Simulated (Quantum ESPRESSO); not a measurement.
**Band extrema and thermoelectric coefficients of GeCl2 (invented, CdI2 type)**

Wanted: the gap, valleys, effective masses and constant-relaxation-time transport of GeCl2 (invented, CdI2 type).

Program: Quantum ESPRESSO 7.5. Level of theory: DFT PBEsol, scalar-relativistic, plane waves, GBRV ultrasoft pseudopotentials. Results are calculated unless marked as measured.

### 1. The structure

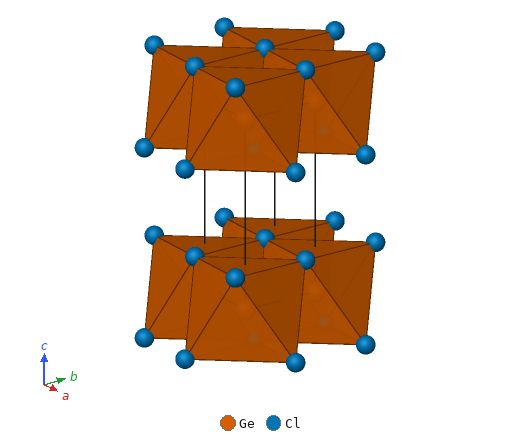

The starting structure, seen slightly off an axis (germanium orange, chlorine blue). Some periodic images of atoms are drawn too.

### 2. A first look on a coarse mesh

A cheap first run: it tells metal from semiconductor and sets the mesh and the occupations of what follows.

The input, probe.in:

```
&CONTROL
  calculation = 'scf'
  prefix      = 'x'
  outdir      = './tmp'
  pseudo_dir  = './pseudo'
  tprnfor     = .true.
  tstress     = .true.
  verbosity   = 'high'
/
&SYSTEM
  ibrav       = 0
  nat         = 3
  ntyp        = 2
  ecutwfc     = 45.0
  ecutrho     = 270.0
  occupations = 'smearing'
  smearing    = 'gaussian'
  degauss     = 0.01
/
&ELECTRONS
  conv_thr         = 1.0d-07
  mixing_beta      = 0.7
  electron_maxstep = 100
/
ATOMIC_SPECIES
 Ge     72.6300  Ge.upf
 Cl     35.4500  Cl.upf
CELL_PARAMETERS angstrom
     3.592100064    0.000000000    0.000000000
    -1.796050032    3.110849908    0.000000000
     0.000000000    0.000000000    6.232940000
ATOMIC_POSITIONS crystal
 Ge     0.000000000   0.000000000   0.000000000
 Cl     0.333333333   0.666666667   0.235277000
 Cl     0.666666667   0.333333333   0.764723000
K_POINTS automatic
 6 6 4 0 0 0
```

Run with:

```sh
> OMP_NUM_THREADS=1 mpirun -n 4 pw.x -nk 4 -in probe.in > probe.out
```

The program printed:

```text
Program PWSCF v.7.5

     This program is part of the open-source Quantum ESPRESSO suite
     for quantum simulation of materials; please cite
         "P. Giannozzi et al., J. Phys.:Condens. Matter 21 395502 (2009);
         "P. Giannozzi et al., J. Phys.:Condens. Matter 29 465901 (2017);
         "P. Giannozzi et al., J. Chem. Phys. 152 154105 (2020);
     in publications or presentations arising from this work. More details at

     Message from routine setup:
     using ibrav=0 with symmetry is DISCOURAGED, use correct ibrav instead

     G-vector sticks info
     --------------------
     sticks:   dense  smooth     PW     G-vecs:    dense   smooth      PW
     Sum         847     583    163                35143    19221    3129

     Using Slab Decomposition

     bravais-lattice index     =            0
     lattice parameter (alat)  =       6.7881  a.u.
     unit-cell volume          =     470.0208 (a.u.)^3
     number of atoms/cell      =            3
     number of atomic types    =            2
     number of electrons       =        28.00
     number of Kohn-Sham states=           18
     kinetic-energy cutoff     =      45.0000  Ry
     charge density cutoff     =     270.0000  Ry
     scf convergence threshold =      1.0E-07
     mixing beta               =       0.7000
     number of iterations used =            8  plain     mixing
     Exchange-correlation= SLA  PW   PSX  PSC
                           (   1   4  10   8   0   0   0)

     celldm(1)=   6.788085  celldm(2)=   0.000000  celldm(3)=   0.000000
     celldm(4)=   0.000000  celldm(5)=   0.000000  celldm(6)=   0.000000

     crystal axes: (cart. coord. in units of alat)
               a(1) = (   1.000000   0.000000   0.000000 )
               a(2) = (  -0.500000   0.866025   0.000000 )
               a(3) = (   0.000000   0.000000   1.735180 )

     reciprocal axes: (cart. coord. in units 2 pi/alat)
               b(1) = (  1.000000  0.577350 -0.000000 )
               b(2) = (  0.000000  1.154701  0.000000 )
               b(3) = (  0.000000 -0.000000  0.576309 )

     PseudoPot. # 1 for Ge read from file:
     ./pseudo/Ge.upf
     Pseudo is Ultrasoft + core correction, Zval = 14.0
     Using radial grid of  873 points,  6 beta functions with:
                l(1) =   0
                l(2) =   0
                l(3) =   1
                l(4) =   1
                l(5) =   2
                l(6) =   2
     Q(r) pseudized with  8 coefficients,  rinner =    1.400   1.400   1.400
                                                       1.400   1.400

     PseudoPot. # 2 for Cl read from file:
     ./pseudo/Cl.upf
     Pseudo is Ultrasoft + core correction, Zval =  7.0
     Using radial grid of  909 points,  6 beta functions with:
                l(1) =   0
                l(2) =   0
                l(3) =   1
                l(4) =   1
                l(5) =   2
                l(6) =   2
     Q(r) pseudized with  8 coefficients,  rinner =    1.300   1.300   1.300
                                                       1.300   1.300

     atomic species   valence    mass     pseudopotential
     Ge               14.00    72.63000     Ge( 1.00)
     Cl                7.00    35.45000     Cl( 1.00)

     12 Sym. Ops., with inversion, found

                                    s                        frac. trans.

      isym =  1     identity

 cryst.   s( 1) = (     1          0          0      )
                  (     0          1          0      )
                  (     0          0          1      )

 cart.    s( 1) = (  1.0000000  0.0000000  0.0000000 )
                  (  0.0000000  1.0000000  0.0000000 )
                  (  0.0000000  0.0000000  1.0000000 )

      isym =  2     180 deg rotation - cart. axis [1,0,0]

 cryst.   s( 2) = (     1          0          0      )
                  (    -1         -1          0      )
                  (     0          0         -1      )

 cart.    s( 2) = (  1.0000000  0.0000000  0.0000000 )
                  (  0.0000000 -1.0000000  0.0000000 )
                  (  0.0000000  0.0000000 -1.0000000 )

      isym =  3     120 deg rotation - cryst. axis [0,0,1]

 cryst.   s( 3) = (     0          1          0      )
                  (    -1         -1          0      )
                  (     0          0          1      )

 cart.    s( 3) = ( -0.5000000 -0.8660254  0.0000000 )
                  (  0.8660254 -0.5000000  0.0000000 )
                  (  0.0000000  0.0000000  1.0000000 )

      isym =  4     120 deg rotation - cryst. axis [0,0,-1]

 cryst.   s( 4) = (    -1         -1          0      )
                  (     1          0          0      )
                  (     0          0          1      )

 cart.    s( 4) = ( -0.5000000  0.8660254  0.0000000 )
                  ( -0.8660254 -0.5000000  0.0000000 )
                  (  0.0000000  0.0000000  1.0000000 )

      isym =  5     180 deg rotation - cryst. axis [0,1,0]

 cryst.   s( 5) = (    -1         -1          0      )
[...]
cart.    s( 5) = ( -0.5000000 -0.8660254  0.0000000 )
[...]
isym =  6     180 deg rotation - cryst. axis [1,1,0]

 cryst.   s( 6) = (     0          1          0      )
[...]
cart.    s( 6) = ( -0.5000000  0.8660254  0.0000000 )
[...]
isym =  7     inversion

 cryst.   s( 7) = (    -1          0          0      )
[...]
cart.    s( 7) = ( -1.0000000  0.0000000  0.0000000 )
[...]
isym =  8     inv. 180 deg rotation - cart. axis [1,0,0]

 cryst.   s( 8) = (    -1          0          0      )
[...]
cart.    s( 8) = ( -1.0000000  0.0000000  0.0000000 )
[...]
isym =  9     inv. 120 deg rotation - cryst. axis [0,0,1]

 cryst.   s( 9) = (     0         -1          0      )
[...]
cart.    s( 9) = (  0.5000000  0.8660254  0.0000000 )
[...]
isym = 10     inv. 120 deg rotation - cryst. axis [0,0,-1]

 cryst.   s(10) = (     1          1          0      )
[...]
cart.    s(10) = (  0.5000000 -0.8660254  0.0000000 )
[...]
isym = 11     inv. 180 deg rotation - cryst. axis [0,1,0]

 cryst.   s(11) = (     1          1          0      )
                  (     0         -1          0      )
                  (     0          0          1      )

 cart.    s(11) = (  0.5000000  0.8660254  0.0000000 )
                  (  0.8660254 -0.5000000  0.0000000 )
                  (  0.0000000  0.0000000  1.0000000 )

[...]
k = 0.0000-0.5774 0.1441 (  2408 PWs)   bands (ev):

[...]
occupation numbers
[...]
k = 0.0000-0.5774-0.2882 (  2396 PWs)   bands (ev):

[...]
occupation numbers
[...]
k = 0.1667 0.2887 0.0000 (  2395 PWs)   bands (ev):

[...]
occupation numbers
[...]
k = 0.1667 0.2887 0.1441 (  2387 PWs)   bands (ev):

[...]
occupation numbers
[...]
k = 0.1667 0.2887-0.2882 (  2392 PWs)   bands (ev):

[...]
occupation numbers
[...]
k = 0.1667 0.4811 0.0000 (  2391 PWs)   bands (ev):

[...]
occupation numbers
[...]
k = 0.1667 0.4811 0.1441 (  2398 PWs)   bands (ev):

[...]
occupation numbers
[...]
k = 0.1667 0.4811-0.2882 (  2402 PWs)   bands (ev):

[...]
occupation numbers
[...]
k = 0.3333 0.5774 0.0000 (  2403 PWs)   bands (ev):

[...]
occupation numbers
[...]
k = 0.3333 0.5774 0.1441 (  2403 PWs)   bands (ev):

[...]
occupation numbers
[...]
k = 0.3333 0.5774-0.2882 (  2424 PWs)   bands (ev):

[...]
10.0271  13.1323

     occupation numbers
[...]
0.0000   0.0000

          k = 0.0000 0.1925-0.1441 (  2398 PWs)   bands (ev):

[...]
9.0518  12.0767

     occupation numbers
[...]
0.0000   0.0000

          k = 0.0000 0.3849-0.1441 (  2395 PWs)   bands (ev):

   -19.3099 -19.2881 -19.2827 -19.2716 -19.2715 -10.8029 -10.2255  -3.1844
    -0.6113   0.7346   1.0882   2.0507   2.2186   4.3684   7.9078   9.3555
     9.4092  10.9022

     occupation numbers
     1.0000   1.0000   1.0000   1.0000   1.0000   1.0000   1.0000   1.0000
     1.0000   1.0000   1.0000   1.0000   1.0000   1.0000   0.0000   0.0000
     0.0000   0.0000

          k =-0.1667 0.4811-0.1441 (  2398 PWs)   bands (ev):

   -19.3099 -19.2918 -19.2813 -19.2724 -19.2684 -10.4693 -10.1531  -3.4825
    -0.7682   0.2407   0.6220   1.7079   2.0286   4.4374   8.5268   9.3390
     9.6345  11.3411

     occupation numbers
     1.0000   1.0000   1.0000   1.0000   1.0000   1.0000   1.0000   1.0000
     1.0000   1.0000   1.0000   1.0000   1.0000   1.0000   0.0000   0.0000
     0.0000   0.0000

     the Fermi energy is     5.7007 ev

!    total energy              =    -279.74434178 Ry
     estimated scf accuracy    <       0.00000005 Ry
     smearing contrib. (-TS)   =      -0.00000000 Ry
     internal energy E=F+TS    =    -279.74434178 Ry

     The total energy is F=E-TS. E is the sum of the following terms:
     one-electron contribution =    -194.13231948 Ry
     hartree contribution      =     115.19659259 Ry
     xc contribution           =     -76.34836542 Ry
     ewald contribution        =    -124.46024947 Ry

     convergence has been achieved in   6 iterations

     negative rho (up, down):  2.849E-02 0.000E+00

     Forces acting on atoms (cartesian axes, Ry/au):

     atom    1 type  1   force =     0.00000000    0.00000000    0.00000000
     atom    2 type  2   force =     0.00000000    0.00000000    0.03563042
     atom    3 type  2   force =    -0.00000000    0.00000000   -0.03563042
     The non-local contrib.  to forces
     atom    1 type  1   force =    -0.00000000   -0.00000000    0.00000000
     atom    2 type  2   force =     0.00000000   -0.00000000   -0.15554016
     atom    3 type  2   force =    -0.00000000   -0.00000000    0.15554016
     The ionic contribution  to forces
     atom    1 type  1   force =    -0.00000000   -0.00000000   -0.00000000
     atom    2 type  2   force =     0.00000001   -0.00000000   13.20464288
     atom    3 type  2   force =    -0.00000001    0.00000000  -13.20464288
     The local contribution  to forces
     atom    1 type  1   force =     0.00000000    0.00000000    0.00000000
     atom    2 type  2   force =     0.00000002   -0.00000001  -13.01566193
     atom    3 type  2   force =    -0.00000002    0.00000001   13.01566193
     The core correction contribution to forces
     atom    1 type  1   force =     0.00000000   -0.00000000   -0.00000000
     atom    2 type  2   force =    -0.00000000    0.00000000    0.00179736
     atom    3 type  2   force =     0.00000000   -0.00000000   -0.00179736
     The Hubbard contrib.    to forces
     atom    1 type  1   force =     0.00000000    0.00000000    0.00000000
     atom    2 type  2   force =     0.00000000    0.00000000    0.00000000
     atom    3 type  2   force =     0.00000000    0.00000000    0.00000000
     The SCF correction term to forces
     atom    1 type  1   force =     0.00000000    0.00000000    0.00000000
     atom    2 type  2   force =     0.00000000   -0.00000000    0.00039227
     atom    3 type  2   force =    -0.00000000    0.00000000   -0.00039227

     Total force =     0.050389     Total SCF correction =     0.000555

     Computing stress (Cartesian axis) and pressure

     negative rho (up, down):  2.849E-02 0.000E+00
          total   stress  (Ry/bohr**3)                   (kbar)     P=       80.58
   0.00060740  -0.00000000   0.00000000           89.35       -0.00        0.00
  -0.00000000   0.00060740   0.00000000           -0.00       89.35        0.00
  -0.00000000  -0.00000000   0.00042854           -0.00       -0.00       63.04

     kinetic stress (kbar)   7944.16     -0.00      0.00
                               -0.00   7944.16     -0.00
                                0.00     -0.00   7950.47

     local   stress (kbar) -21519.62      0.00     -0.00
                                0.00 -21519.62      0.00
                               -0.00      0.00  19927.76

     nonloc. stress (kbar)   5410.08      0.00      0.00
                                0.00   5410.08      0.00
                                0.00     -0.00   5397.08

     hartree stress (kbar)  18331.39     -0.00     -0.00
                               -0.00  18331.39      0.00
                               -0.00      0.00   -609.05

     exc-cor stress (kbar)   7312.33     -0.00      0.00
                               -0.00   7312.33     -0.00
                                0.00     -0.00   7309.95

     corecor stress (kbar) -11912.96      0.00     -0.00
                                0.00 -11912.96     -0.00
                               -0.00     -0.00 -11912.19

     ewald   stress (kbar)  -5476.03     -0.00      0.00
                               -0.00  -5476.03     -0.00
                                0.00     -0.00 -28000.98

     hubbard stress (kbar)      0.00      0.00      0.00
                                0.00      0.00      0.00
                                0.00      0.00      0.00

     DFT-D   stress (kbar)      0.00      0.00      0.00
[...]
XDM     stress (kbar)      0.00      0.00      0.00
[...]
dft-nl  stress (kbar)      0.00      0.00      0.00
                                0.00      0.00      0.00
                                0.00      0.00      0.00

     TS-vdW  stress (kbar)      0.00      0.00      0.00
                                0.00      0.00      0.00
                                0.00      0.00      0.00

     MDB     stress (kbar)      0.00      0.00      0.00
                                0.00      0.00      0.00
                                0.00      0.00      0.00

     3D-RISM stress (kbar)      0.00      0.00      0.00
                                0.00      0.00      0.00
                                0.00      0.00      0.00

     Writing all to output data dir ./tmp/x.save/ :
     XML data file, charge density, pseudopotentials, collected wavefunctions

   JOB DONE.
```

Wall time 5.8 s (4 MPI ranks of Arm Neoverse V1, shared host); peak memory 0.09 GiB; 23 s of CPU time.

A gap read on the k-mesh alone can miss the band edges.

This step gave:

* free energy: -3806.1157 eV
* energy per atom: -1268.7052 eV
* volume per atom: 23.22 Å³
* pressure: 8.058 GPa
* gap on the ground-state mesh: 2.371 eV

Force by atom:

```
atom  x (eV/Å)  y (eV/Å)  z (eV/Å)   size
 Ge1     0.000     0.000     0.000  0.000
 Cl2     0.000     0.000     0.916  0.916
 Cl3     0.000     0.000    -0.916  0.916
```

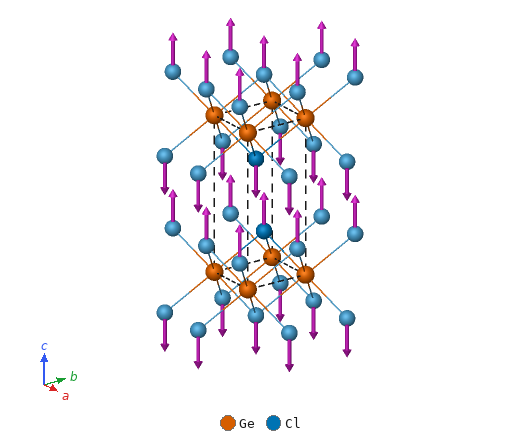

Force as arrows, the longest 0.916 eV/Å. Some periodic images of atoms are drawn too.

The cell starts compressed (8.1 GPa), and the mesh shows a gap of 2.37 eV.

(Part 1 of 6 ends here.)

[Launcher and loader lines and one remark on files are left out of these logs.]

[Logs are printed without paths, hosts, clocks, repeated set-up lines and the standing remarks that a program may print on its own settings, such as how far it seeks lower states.]

[Hosts, paths, dates, database ids (printed as entryN), source tags and the programs' standing remarks are cut or masked in the printed files.]
